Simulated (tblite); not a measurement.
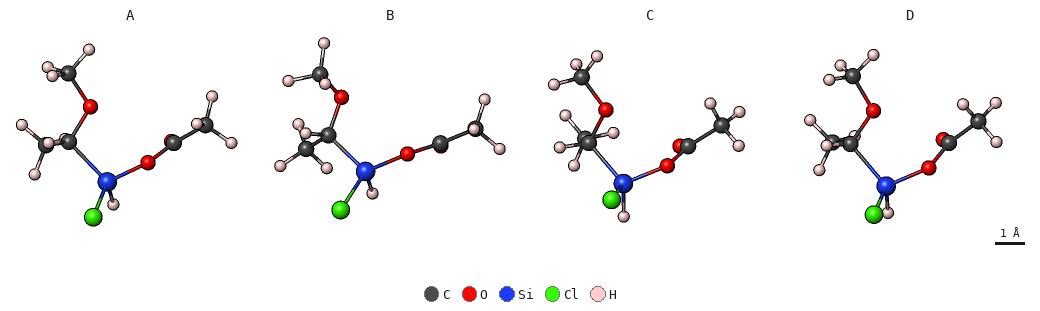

4 geometries from one relaxation of C5H11ClO3Si, in shuffled order. A ball-and-stick model, seen at a tilt.

All numbers below come from GFN2-xTB geometry optimisation, gas phase (tblite). 

Q: Order the frames from highest to lowest energy.

A: B, A, D, C. They are steps 0, 85, 151, 250, at +34.4 kcal/mol, +1.96 kcal/mol, +1.04 kcal/mol relative to the last. Over 250 geometry steps the energy falls by 34.4 kcal/mol. The atom that moves furthest after the best rigid fit is an H atom (1.53 Å). Largest moves by element: H 1.53 Å, O 1.11 Å, Cl 0.99 Å, C 0.75 Å, Si 0.55 Å. Some distances before and after: Cl–Si 2.098 → 1.995 Å, C–Si 1.827 → 1.920 Å, C–O 1.278 → 1.198 Å, O–Si 1.720 → 1.647 Å. Bond angles that change, for instance: O–C–Si 116.3° → 101.6°, O–C–C 122.3° → 111.7°, C–O–C 105.0° → 115.3°. Among other motions, groups turn about C–C by about 65°, C–Si by about 55°, C–O by about 40°.

The GFN2-xTB geometry optimisation behind this (21 atoms in its input) took 2.4 s on one thread of Arm Neoverse V2, with a peak memory of 0.18 GiB. The host was shared with other jobs, which can slow a run.
